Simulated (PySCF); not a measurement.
## Electronic structure of C3H12N2Si2 in real space

```yaml
atoms:
  - { symbol: C, position_ang: [-0.5542, 2.1217, 0.4433] }
  - { symbol: N, position_ang: [-0.5240, 0.6959, 0.2394] }
  - { symbol: Si, position_ang: [-1.8737, -0.1844, -0.3617] }
  - { symbol: C, position_ang: [-1.0866, -1.9167, -0.2816] }
  - { symbol: N, position_ang: [0.3184, -1.7397, 0.0227] }
  - { symbol: Si, position_ang: [0.8059, -0.2893, 0.7902] }
  - { symbol: C, position_ang: [2.4862, 0.2990, 0.1499] }
  - { symbol: H, position_ang: [0.4479, 2.5374, 0.3431] }
  - { symbol: H, position_ang: [-1.2039, 2.5929, -0.2939] }
  - { symbol: H, position_ang: [-0.9311, 2.3771, 1.4389] }
  - { symbol: H, position_ang: [-2.2095, 0.2467, -1.7247] }
  - { symbol: H, position_ang: [-3.0633, -0.1018, 0.5002] }
  - { symbol: H, position_ang: [-1.5827, -2.5291, 0.4808] }
  - { symbol: H, position_ang: [-1.1887, -2.4558, -1.2273] }
  - { symbol: H, position_ang: [0.8218, -2.6021, 0.1531] }
  - { symbol: H, position_ang: [0.8170, -0.2998, 2.2710] }
  - { symbol: H, position_ang: [2.4786, 0.4675, -0.9220] }
  - { symbol: H, position_ang: [2.7779, 1.2247, 0.6343] }
  - { symbol: H, position_ang: [3.2542, -0.4349, 0.3672] }
```

Geometry: GFN2-xTB.

These are results of CAM-B3LYP/def2-SVPD, SCF density, gas phase in PySCF 2.14.0, not measurements.

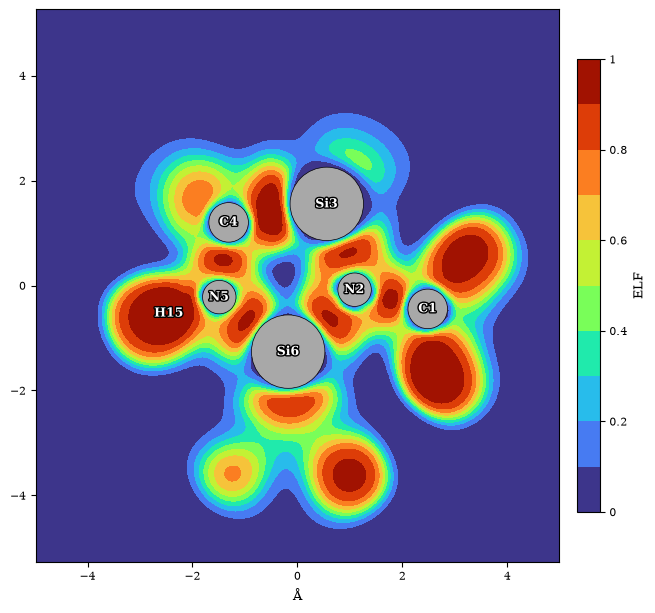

Figure 1. Electron localisation function on the plane of atoms C1, N2 and Si3. Grey discs cover the atomic cores.

Read the bonding off the picture.

Answer. The plane passes through C, N, Si and H nuclei.
C–N (1.44 Å): the ELF peaks at about 0.95 between the atoms, as expected for a shared electron pair.
Si–N (1.71 Å): the ELF peaks at about 0.90 between the atoms; a polar covalent bond.
C–Si (1.90 Å): the ELF peaks at about 1 between the atoms, as expected for a shared electron pair.
N–H (1.01 Å): the ELF climbs to about 1 towards the hydrogen, as it does in any bond to H: an ordinary covalent bond to hydrogen.

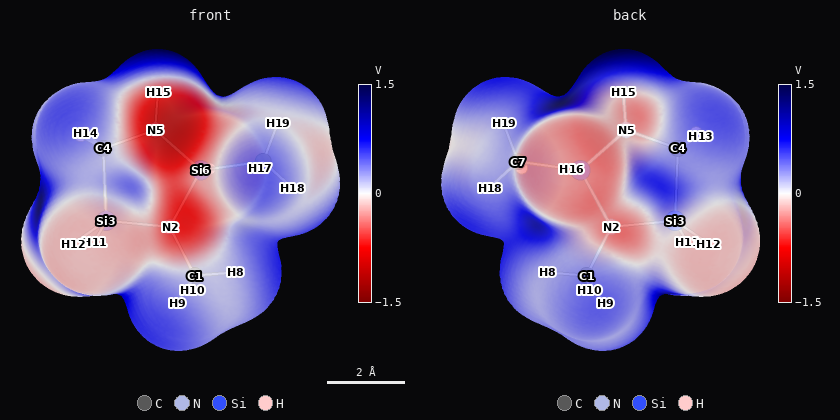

Figure 2. The electrostatic potential painted on the density surface at 0.002 e/bohr³, seen from the front and from behind; red is negative and blue positive.

Where is the surface potential most negative and most positive?

Answer. The most negative region (about −1.1 V) lies over N5, the most positive (about +1.5 V) over Si3, Si6 and H15. N5 is a likely acceptor of a hydrogen bond.

Timing: the TDDFT CAM-B3LYP/def2-SVPD run behind this (19 atoms in its input) took 80 s of wall time on one thread of Arm Neoverse V1, with a peak memory of 1.1 GiB. The host was shared, so the time is rough.
